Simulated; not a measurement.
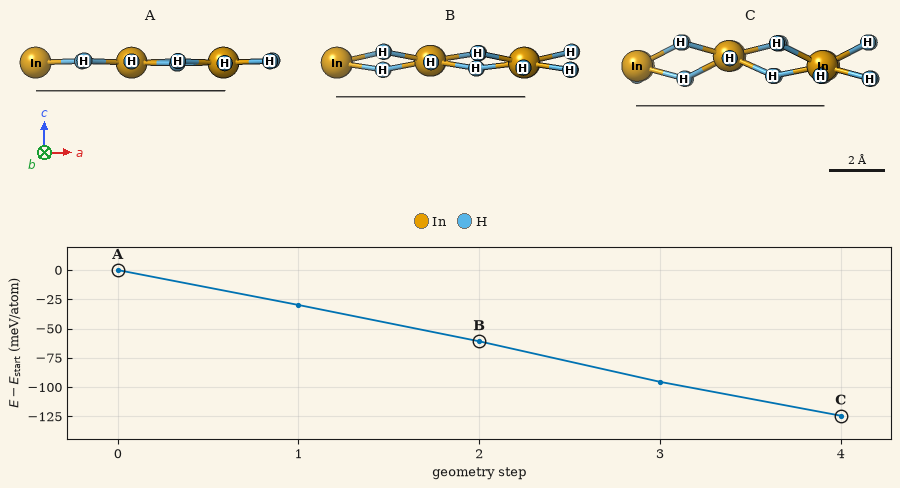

Frames of a relaxation of a free-standing layer of InH3 (a generated structure, set up in P1) (coarse preliminary run), marked on the history of the run. A ball-and-stick model of the cell of the calculation, outlined in the plane, without the vacuum, seen along the b axis.

These are results of an electronic-structure code, DFT PBE, scalar-relativistic, plane waves, PAW, not measurements. Set-up: plane-wave cutoff 420 eV; k-point mesh 6 × 6 × 1; occupations gaussian; smearing width 0.2 eV; no spin polarisation; cell and atoms relaxed; force threshold 0.025 eV/Å; at most 60 steps.

### What happens along the run?

The run failed before the relaxation converged. The atom that moves furthest relative to the cell and the layer's centre is an H atom (0.68 Å at 8° to the normal (+c side)). By element the largest moves are H 0.68 Å, In 0.26 Å. In the plane the drawn cell goes a 8.089 → 7.908 Å (−2.2 %), b 4.066 → 3.977 Å (−2.2 %). Some distances before and after: H–In 1.968 → 2.197 Å, H–In 1.977 → 2.099 Å, H–In 2.007 → 2.120 Å, H–In 2.063 → 2.161 Å. Among the angles between lasting bonds that change: H–In–H 177.0° → 136.2°, In–H–In 176.8° → 143.0°, In–H–In 175.7° → 142.1°. After 4 geometry steps the energy has fallen by 124 meV per atom. The largest force component goes from 0.39 to 0.26 eV/Å. Cost: 3.6 min on 1 thread of Arm Neoverse V1 (shared host), peak memory 0.78 GiB. From step 0 to 2: H atoms move most (0.33 Å), energy −60.8 meV per atom. From step 2 to 4: an H atom moves most (0.37 Å), energy −63.5 meV per atom.

```csv
step,"E − E(0), meV/atom","largest force component, eV/Å"
0,0.00,0.3916
1,-29.82,0.5203
2,-60.83,0.4643
3,-95.43,0.3424
4,-124.32,0.2557
```
